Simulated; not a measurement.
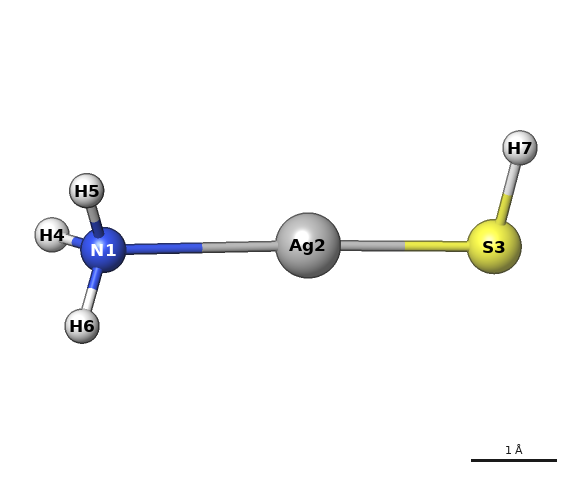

Source: calculation with the program.

Charge 0, singlet. Geometry: moved along internal coordinates away from the minimum.

Give the bond lengths.

```tsv
bond	length (Å)
N1–Ag2	2.516
N1–H4	1.013
N1–H5	1.013
N1–H6	1.014
Ag2–S3	2.296
S3–H7	1.344
```

Run time: the run behind this (7 atoms in its input) took 1.3 s (wall time) on 4 threads (processor not recorded). The program was a development build.
